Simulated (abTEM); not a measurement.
# Atom columns of Si along [110]: a STEM simulation

Si, cubic, space group Fd3̄m (No. 227), a = 5.431 Å. Multislice simulation (abTEM) with 100 keV electrons focused to a probe of 21 mrad half-angle, through 31 Å of crystal along [110], averaged over 2 snapshots of vibrating atoms. The potential is that of free atoms plus the change by bonding from a density by PBE in GPAW (a 700 eV cutoff and 8 × 8 × 8 k-points). The annular bright-field detector collects from 10 to 21 mrad. Columns that are equal by symmetry are averaged.

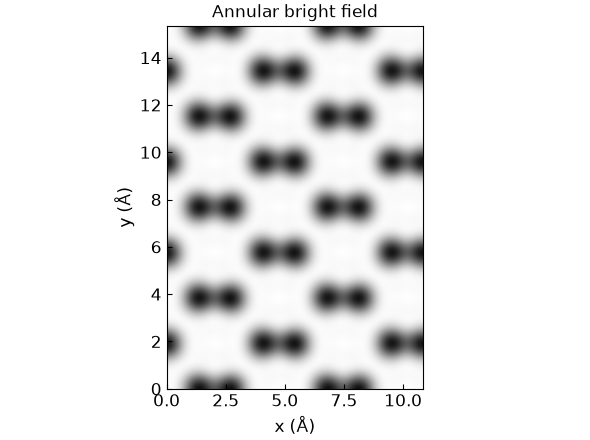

In the annular bright field atoms are dark: the Si column lies about 24 % under the open gap.

Run time: 15 s on 1 thread of Arm Neoverse V1, shared host (abTEM, STEM image, Si).
